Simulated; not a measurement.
GeH4Cl: several calculations on one system

Part 1: Relaxation

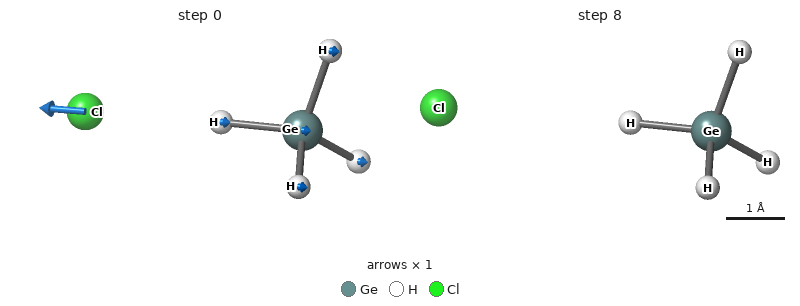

The structure of GeH$_{4}$Cl (multiplicity 2) before (left) and after (right) a relaxation, at one scale. The blue arrows give the displacements, at their true length.

Style: ball-and-stick. Shown at a tilt.

The run was meant to prepare an end point of a later path (reaction) calculation, from a guessed geometry; whether the relaxed structure still is that end point isn't judged here.

The calculation used an electronic-structure code, UHF/def2-SVP. Settings: collinear spin; force threshold 0.03 eV/Å; at most 50 steps.

Describe what moved and what it gained.

After 8 geometry steps the energy has fallen by 1.02 kcal/mol. The largest force component goes from 0.31 to 0.0055 eV/Å. The forces were under the threshold at step 5 (counted from 0), but the run went on from there. The atom that moves furthest after the best rigid fit is the Cl atom (0.88 Å). By element the largest moves are Cl 0.88 Å, H 0.18 Å, Ge 0.17 Å. Some distances before and after: Ge–H 1.544 → 1.533 Å.

Limits of the set-up: the start holds two separate molecules, 2.6 Å apart at their closest, whose relative position is a soft coordinate and is computed without a dispersion correction; Hartree-Fock leaves out electron correlation.

Part 2: Relaxation

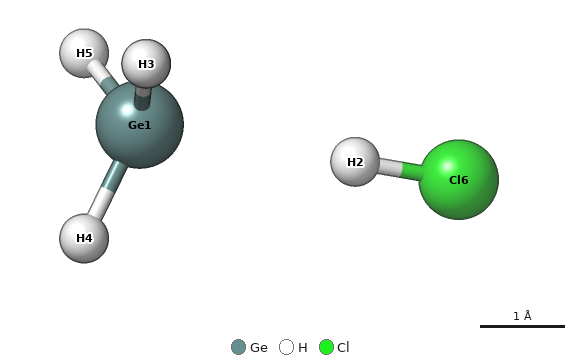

GeH₄Cl (multiplicity 2), before the relaxation. Style: ball-and-stick. Shown at a tilt.

The run was meant to prepare an end point of a later path (reaction) calculation, from a guessed geometry; whether the relaxed structure still is that end point isn't judged here.

Method: UHF/def2-SVP.

The input:
```yaml
crystal:
  periodic: [false, false, false]
  atoms:
    - { symbol: Ge, position_ang: [0.000405, 0.0, -0.296096] }
    - { symbol: H, position_ang: [8.8e-05, 0.0, 2.459752] }
    - { symbol: H, position_ang: [1.464701, 0.0, -0.741859] }
    - { symbol: H, position_ang: [-0.731713, 1.268102, -0.74195] }
    - { symbol: H, position_ang: [-0.731713, -1.268102, -0.74195] }
    - { symbol: Cl, position_ang: [-0.000168, 0.0, 3.783504] }
magnetization:
  spin_polarized: true
  initial_magnetization: 1
basis:
  gaussian: { orbitals: def2-SVP }
hamiltonian:
  xc: hf
relax:
  f_tol: 0.03
  max_steps: 50
```

Command:
```bash
dft run input.yaml --threads 1 --pin off --max-ram 2048MiB --backend cpu --events-out ev --progress --plain --runs-dir out
```

### What does the optimiser find from here?

H2 moves most after the best rigid fit: 0.64 Å. Largest moves by element: H 0.64 Å, Cl 0.59 Å, Ge 0.30 Å. Some distances before and after: H2–Cl6 1.324 → 1.272 Å. The energy falls by 2.19 kcal/mol in 6 geometry steps. Largest force component: 1.6 eV/Å at the start, 0.0043 eV/Å at the end.

Step by step:

```tsv
step	E − E(0), kcal/mol	largest force component, eV/Å
0	0.00	1.5612
1	-1.53	0.6683
2	-2.03	0.1037
3	-2.04	0.1474
4	-2.16	0.0632
5	-2.19	0.0107
6	-2.19	0.0043
```

The structure at the end:

```xyz
6

Ge    0.0004    0.0000   -0.5959
H     0.0001    0.0000    3.1019
H     1.4633    0.0000   -1.0528
H    -0.7310    1.2669   -1.0529
H    -0.7310   -1.2669   -1.0529
Cl   -0.0003    0.0000    4.3741
```

The end point in the same view:

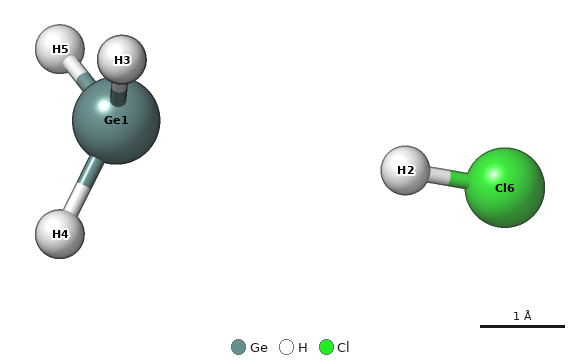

Limits of the set-up: the start holds two separate molecules, 2.8 Å apart at their closest, whose relative position is a soft coordinate and is computed without a dispersion correction; Hartree-Fock leaves out electron correlation.

Part 3: Path

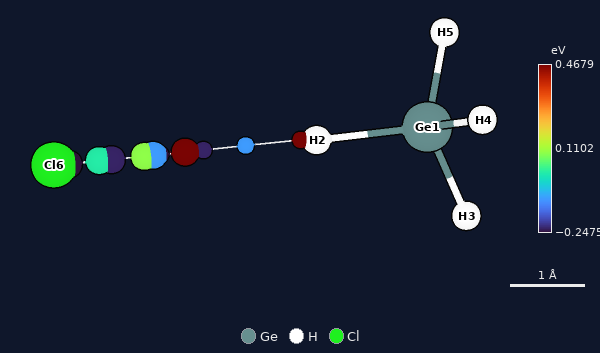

A nudged-elastic-band calculation for GeH4Cl (multiplicity 2), made up at the start of GeH4 and Cl. Images are numbered from 0 (start) to 6 (end). The start is drawn whole; smaller spheres mark the moving atoms (H, Cl) in the later images, joined by lines and coloured by the energy of the image relative to the start. The picture is a ball-and-stick view, seen at a tilt.

All numbers below come from an electronic-structure code, UHF/def2-SVP. Settings: 5 movable images; climbing image; force threshold 0.05 eV/Å; iteration limit 60; starting path through a guess of the saddle point.

> Describe the path and its energy.

A hydrogen atom shifts from one atom to another. Breaking: Ge1–H2 (1.53 → 1.71 at the top → 3.70 Å). Forming: H2–Cl6 (3.64 → 1.60 at the top → 1.27 Å). The highest point, image 3, lies 0.47 eV above the start and 0.72 eV above the end; the end is at −0.25 eV relative to the start. The band converged in 9 iterations, with a climbing image at the top. At the top, the vibrational analysis gives one imaginary mode (1468i cm⁻¹), as a transition state must have.

Limits of the set-up: the start holds two separate molecules, 3.6 Å apart at their closest, whose relative position is a soft coordinate and is computed without a dispersion correction; Hartree-Fock leaves out electron correlation.

Cost: 4 timed runs behind this took 10 s to 1.9 min of wall time each, on one thread of Arm Neoverse V1. The hosts were shared, and the program was a development build.
